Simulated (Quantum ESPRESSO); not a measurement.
## Magnetic state of TiClO from several starts

A self-consistent run ends on one state, which hangs on the start. Several orders of TiClO are started in Quantum ESPRESSO and their energies compared.

Main program and level: Quantum ESPRESSO 7.5; LDA; plane waves with GBRV 1.5 LDA potentials, no spin-orbit coupling.

The database entry behind the starting cell differs from later determinations by our own check (old inner coordinates), so it need not match the best structure at ambient conditions.

**1. The structure**

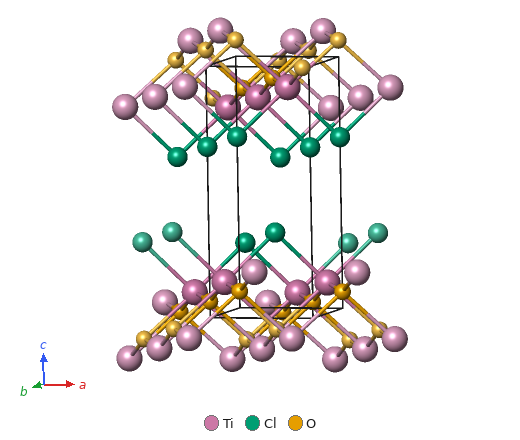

The starting structure, seen slightly off an axis (titanium pink, chlorine teal, oxygen orange). 1×2×1 cells are drawn. Some periodic images of atoms are drawn too.

The cell comes from the Crystallography Open Database.

**2. Run 1 (ferro ++)**

The signs are those of the starting moments on the seeded atoms, the atoms that are given a moment.

Input file pw.in:

```
&CONTROL
  calculation = 'scf'
  prefix = 'pwscf'
  outdir = './tmp'
  pseudo_dir = './pseudo'
  disk_io = 'nowf'
/
&SYSTEM
  ibrav = 0
  nat = 6
  ntyp = 3
  ecutwfc = 40
  ecutrho = 280
  nbnd = 36
  occupations = 'smearing'
  smearing = 'fd'
  degauss = 0.00367493
  nspin = 2
  starting_magnetization(1) = 0.0833
  starting_magnetization(2) = 0
  starting_magnetization(3) = 0
/
&ELECTRONS
  conv_thr = 1.2d-08
  electron_maxstep = 150
  mixing_beta = 0.3
/
ATOMIC_SPECIES
Ti     47.8670 ti_lda_v1.4.uspp.F.UPF
Cl     35.4500 cl_lda_v1.4.uspp.F.UPF
O      15.9990 o_lda_v1.2.uspp.F.UPF
CELL_PARAMETERS angstrom
   3.3800000000    0.0000000000    0.0000000000
   0.0000000000    3.7900000000    0.0000000000
   0.0000000000    0.0000000000    8.0300000000
ATOMIC_POSITIONS crystal
Ti      0.0000000000    0.5000000000    0.1220000000
Ti      0.5000000000    0.0000000000    0.8780000000
Cl      0.5000000000    0.5000000000    0.3200000000
Cl      0.0000000000    0.0000000000    0.6800000000
O       0.5000000000    0.5000000000    0.9350000000
O       0.0000000000    0.0000000000    0.0650000000
K_POINTS automatic
6 6 6 0 0 0
```

Run with:

```console
OMP_NUM_THREADS=1 mpirun -n 4 pw.x -nk 4 -in pw.in > pw.out
```

The log of the run:

```text
Program PWSCF v.7.5 starts

     Message from routine setup:
     using ibrav=0 with symmetry is DISCOURAGED, use correct ibrav instead

     K-points division:     npool     =       4
     Subspace diagonalization in iterative solution of the eigenvalue problem:

     G-vector sticks info
     --------------------
     sticks:   dense  smooth     PW     G-vecs:    dense   smooth      PW
     Sum        1013     589    177                54829    23761    4033

     Using Slab Decomposition

     bravais-lattice index     =            0
     lattice parameter (alat)  =       6.3873  a.u.
     unit-cell volume          =     694.1735 (a.u.)^3
     number of atoms/cell      =            6
     number of atomic types    =            3
     number of electrons       =        50.00
     number of Kohn-Sham states=           36
     kinetic-energy cutoff     =      40.0000  Ry
     charge density cutoff     =     280.0000  Ry
     scf convergence threshold =      1.2E-08
     mixing beta               =       0.3000
     number of iterations used =            8  plain     mixing
     Exchange-correlation= SLA  PZ   NOGX NOGC
                           (   1   1   0   0   0   0   0)

     celldm(1)=   6.387274  celldm(2)=   0.000000  celldm(3)=   0.000000
     celldm(4)=   0.000000  celldm(5)=   0.000000  celldm(6)=   0.000000

     crystal axes: (cart. coord. in units of alat)
               a(1) = (   1.000000   0.000000   0.000000 )
               a(2) = (   0.000000   1.121302   0.000000 )
               a(3) = (   0.000000   0.000000   2.375740 )

     reciprocal axes: (cart. coord. in units 2 pi/alat)
               b(1) = (  1.000000  0.000000  0.000000 )
               b(2) = (  0.000000  0.891821  0.000000 )
               b(3) = (  0.000000  0.000000  0.420922 )

     PseudoPot. # 1 for Ti read from file:
     ti_lda_v1.4.uspp.F.UPF
     Pseudo is Ultrasoft + core correction, Zval = 12.0
     Generated by new atomic code, or converted to UPF format
     Using radial grid of  851 points,  6 beta functions with:
                l(1) =   0
                l(2) =   0
                l(3) =   1
                l(4) =   1
                l(5) =   2
                l(6) =   2
     Q(r) pseudized with  6 coefficients,  rinner =    1.000   1.000   1.000
                                                       1.000   1.000

     PseudoPot. # 2 for Cl read from file:
     cl_lda_v1.4.uspp.F.UPF
     Pseudo is Ultrasoft + core correction, Zval =  7.0
     Generated by new atomic code, or converted to UPF format
     Using radial grid of  909 points,  6 beta functions with:
                l(1) =   0
                l(2) =   0
                l(3) =   1
                l(4) =   1
                l(5) =   2
                l(6) =   2
     Q(r) pseudized with  8 coefficients,  rinner =    1.300   1.300   1.300
                                                       1.300   1.300

     PseudoPot. # 3 for O  read from file:
     o_lda_v1.2.uspp.F.UPF
     Pseudo is Ultrasoft + core correction, Zval =  6.0
     Generated by new atomic code, or converted to UPF format
     Using radial grid of  737 points,  5 beta functions with:
                l(1) =   0
                l(2) =   0
                l(3) =   1
                l(4) =   1
                l(5) =   2
     Q(r) pseudized with  8 coefficients,  rinner =    0.900   0.900   0.900
                                                       0.900   0.900

     atomic species   valence    mass     pseudopotential
     Ti               12.00    47.86700     Ti( 1.00)
     Cl                7.00    35.45000     Cl( 1.00)
     O                 6.00    15.99900     O ( 1.00)

     Starting magnetic structure
     atomic species   magnetization
     Ti              0.083
     Cl              0.000
     O               0.000

      8 Sym. Ops., with inversion, found ( 4 have fractional translation)

   Cartesian axes

     site n.     atom                  positions (alat units)
         1        Ti     tau(   1) = (   0.0000000   0.5606509   0.2898402  )
         2        Ti     tau(   2) = (   0.5000000   0.0000000   2.0858994  )
         3        Cl     tau(   3) = (   0.5000000   0.5606509   0.7602367  )
         4        Cl     tau(   4) = (   0.0000000   0.0000000   1.6155030  )
         5        O      tau(   5) = (   0.5000000   0.5606509   2.2213166  )
         6        O      tau(   6) = (   0.0000000   0.0000000   0.1544231  )

     number of k points=    64  Fermi-Dirac smearing, width (Ry)=  0.0037
                       cart. coord. in units 2pi/alat
        k(    1) = (   0.0000000   0.0000000   0.0000000), wk =   0.0046296
        k(    2) = (   0.0000000   0.0000000   0.0701536), wk =   0.0092593
        k(    3) = (   0.0000000   0.0000000   0.1403072), wk =   0.0092593
        k(    4) = (   0.0000000   0.0000000  -0.2104608), wk =   0.0046296
        k(    5) = (   0.0000000   0.1486368   0.0000000), wk =   0.0092593
        [... 59 further k-points ...]

     Dense  grid:    54829 G-vectors     FFT dimensions: (  36,  40,  81)

     Smooth grid:    23761 G-vectors     FFT dimensions: (  30,  30,  64)

     Check: negative core charge=   -0.000004
     Generating pointlists ...
     new r_m :   0.2379 (alat units)  1.5197 (a.u.) for type    1
     new r_m :   0.2832 (alat units)  1.8087 (a.u.) for type    2
     new r_m :   0.2379 (alat units)  1.5197 (a.u.) for type    3

     Initial potential from superposition of free atoms

     starting charge      47.9999, renormalised to      50.0000

     negative rho (up, down):  1.623E-02 1.611E-02
     Starting wfcs are   36 randomized atomic wfcs

     Self-consistent Calculation

     iteration #  1     ecut=    40.00 Ry     beta= 0.30
     Davidson diagonalization with overlap
     ethr =  1.00E-02,  avg # of iterations =  5.6

     negative rho (up, down):  1.545E-02 1.563E-02

     total energy              =    -369.99819194 Ry
     estimated scf accuracy    <       1.28456030 Ry

     total magnetization       =     1.59 Bohr mag/cell
     absolute magnetization    =     1.66 Bohr mag/cell

     iteration #  2     ecut=    40.00 Ry     beta= 0.30
     Davidson diagonalization with overlap
     ethr =  2.57E-03,  avg # of iterations =  2.9

     negative rho (up, down):  1.536E-02 1.565E-02

     total energy              =    -370.32747859 Ry
     estimated scf accuracy    <       0.27764103 Ry

     total magnetization       =     1.19 Bohr mag/cell
     absolute magnetization    =     1.25 Bohr mag/cell

     iteration #  3     ecut=    40.00 Ry     beta= 0.30
     Davidson diagonalization with overlap
     ethr =  5.55E-04,  avg # of iterations =  2.0

     negative rho (up, down):  1.493E-02 1.555E-02

     total energy              =    -370.34418778 Ry
     estimated scf accuracy    <       0.03068691 Ry

     total magnetization       =     1.45 Bohr mag/cell
     absolute magnetization    =     1.48 Bohr mag/cell

     [... further iterations left out ...]

     iteration # 11     ecut=    40.00 Ry     beta= 0.30
     Davidson diagonalization with overlap
     ethr =  7.95E-09,  avg # of iterations =  2.0

     negative rho (up, down):  1.444E-02 1.529E-02

     total energy              =    -370.35099138 Ry
     estimated scf accuracy    <       0.00000011 Ry

     total magnetization       =     1.46 Bohr mag/cell
     absolute magnetization    =     1.48 Bohr mag/cell

     iteration # 12     ecut=    40.00 Ry     beta= 0.30
     Davidson diagonalization with overlap
     ethr =  2.19E-10,  avg # of iterations =  3.6

     negative rho (up, down):  1.444E-02 1.529E-02

     total energy              =    -370.35099150 Ry
     estimated scf accuracy    <       0.00000007 Ry

     total magnetization       =     1.46 Bohr mag/cell
     absolute magnetization    =     1.48 Bohr mag/cell

     iteration # 13     ecut=    40.00 Ry     beta= 0.30
     Davidson diagonalization with overlap
     ethr =  1.48E-10,  avg # of iterations =  2.5

     negative rho (up, down):  1.444E-02 1.529E-02

     total energy              =    -370.35099157 Ry
     estimated scf accuracy    <       0.00000002 Ry

     total magnetization       =     1.45 Bohr mag/cell
     absolute magnetization    =     1.48 Bohr mag/cell

     iteration # 14     ecut=    40.00 Ry     beta= 0.30
     Davidson diagonalization with overlap
     ethr =  3.45E-11,  avg # of iterations =  1.5

     negative rho (up, down):  1.444E-02 1.529E-02

     Magnetic moment per site  (integrated on atomic sphere of radius R)
     atom   1 (R=0.238)  charge=  8.6004  magn=  0.4565
     atom   2 (R=0.238)  charge=  8.6004  magn=  0.4565
     atom   3 (R=0.283)  charge=  5.0397  magn=  0.0117
     atom   4 (R=0.283)  charge=  5.0397  magn=  0.0117
     atom   5 (R=0.238)  charge=  5.3724  magn=  0.0068
     atom   6 (R=0.238)  charge=  5.3724  magn=  0.0068

     End of self-consistent calculation

     Number of k-points >= 100: set verbosity='high' to print the bands.

     the Fermi energy is     7.8920 ev

!    total energy              =    -370.35099158 Ry
     estimated scf accuracy    <       0.00000001 Ry
     smearing contrib. (-TS)   =      -0.00334426 Ry
     internal energy E=F+TS    =    -370.34764732 Ry

     The total energy is F=E-TS. E is the sum of the following terms:
     one-electron contribution =    -303.87511841 Ry
     hartree contribution      =     168.98210619 Ry
     xc contribution           =     -68.97237372 Ry
     ewald contribution        =    -166.48226139 Ry

     total magnetization       =     1.45 Bohr mag/cell
     absolute magnetization    =     1.48 Bohr mag/cell

     convergence has been achieved in  14 iterations

=------------------------------------------------------------------------------=
   JOB DONE.
=------------------------------------------------------------------------------=
```

The job ended after 69 s (4 MPI ranks of Arm Neoverse V2, shared host; peak memory 0.77 GiB).

Spin moment in the atom's sphere by atom:

| atom | spin moment in the atom's sphere (μB) |
| --- | --- |
| Ti1 | 0.457 |
| Ti2 | 0.457 |
| Cl3 | 0.012 |
| Cl4 | 0.012 |
| O5 | 0.007 |
| O6 | 0.007 |

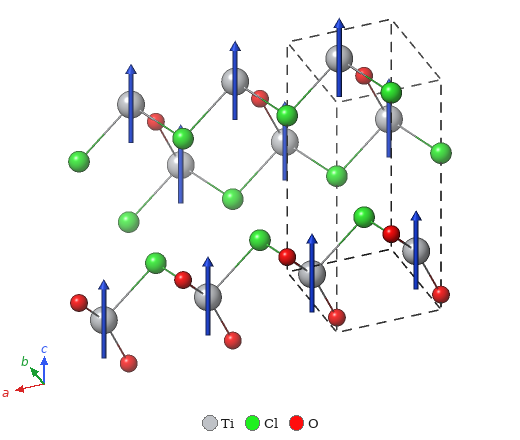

Spin moment in the atom's sphere as arrows, the longest 0.457 μB. Up and down stand for the sign. Arrows give size and sign along the axis of quantisation, drawn up and down the page. 3×1×1 cells are drawn. Some periodic images of atoms are drawn too.

This step gave:

```
smearing term TS       : 0.04550 eV
magnetization          : 1.454 μB
absolute magnetization : 1.477 μB
final state            : ferromagnetic
```

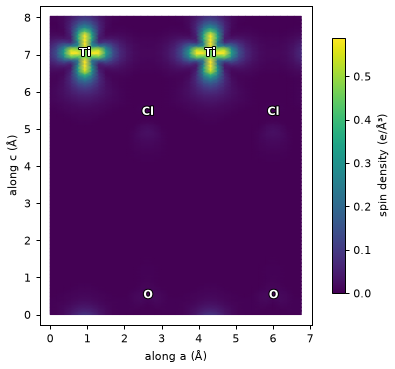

Spin density in the ac plane at fractional y = 0.000, with atoms of Ti and Cl and O within 0.2 Å of it. The map starts off the cell's origin, so that atoms lie inside it.

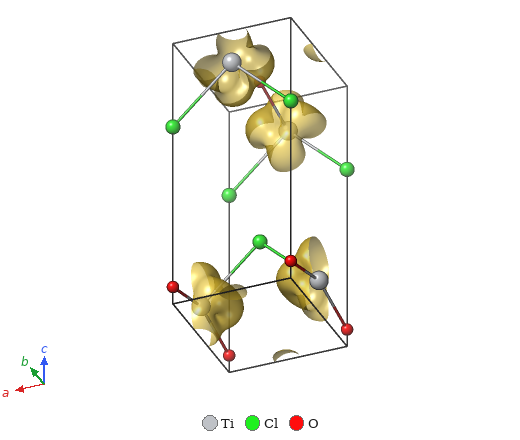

Surface of spin density = 0.038 e/Å³, which holds about 70 % of the integral of its size.

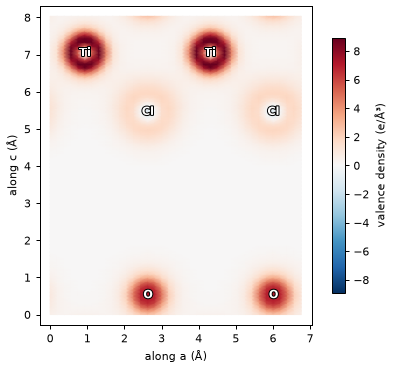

Valence density in the ac plane at fractional y = 0.000, with atoms of Ti and Cl and O within 0.2 Å of it. It is the smooth field of the valence electrons, not physical close to the nuclei. The map starts off the cell's origin, so that atoms lie inside it.

(Continued in part 2 of 3.)

[Logs and program files are shortened in this print: banners, set-up blocks, solver, clock and traceback lines can be left out without a mark of their own.]

[Logs are printed without paths, hosts, clocks, repeated set-up lines and the standing remarks that a program may print on its own settings, such as how far it seeks lower states.]

[Hosts, paths, dates, database ids (printed as entryN), source tags and the programs' standing remarks are cut or masked in the printed files.]

[Where a cell is said to come from a database of computed structures, the database is the Materials Project.]
